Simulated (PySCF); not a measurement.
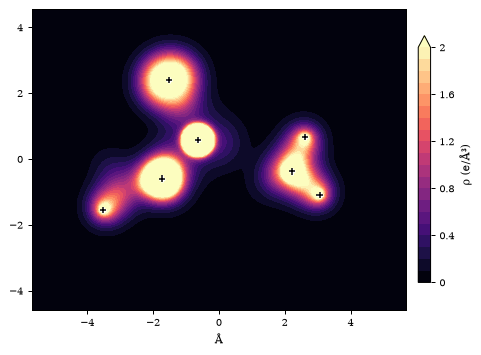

The electron density on a plane through atoms (crosses mark nuclei in the plane).

These are results of PBE0/pcSseg-1, SCF density, gas phase, non-relativistic in PySCF, not measurements.

Candidates:
A. C7H17AlO (SMILES C[O][AlH][C@H](C)C(C)(C)C)
B. C4H9ClO3Si (SMILES CO[Si]1(Cl)COCOC1)

Question: Which candidate gave the map?

Answer: Candidate B: C4H9ClO3Si on the plane of atoms H15, C7 and H16, which holds O, Si, Cl, C and H. Si–O (1.61 Å): the density is about 1.2 e/Å³ at the midpoint. Si–Cl (2.03 Å): ρ at the midpoint is about 0.94 e/Å³.

Time and hardware: of two timed runs behind this (PBE0/pcSseg-1 NMR shielding; inputs of 18 to 26 atoms), the shorter took 38 s of wall time and the longer 57 s, on one thread of Intel Xeon 6975P-C. The hosts were shared with other jobs.
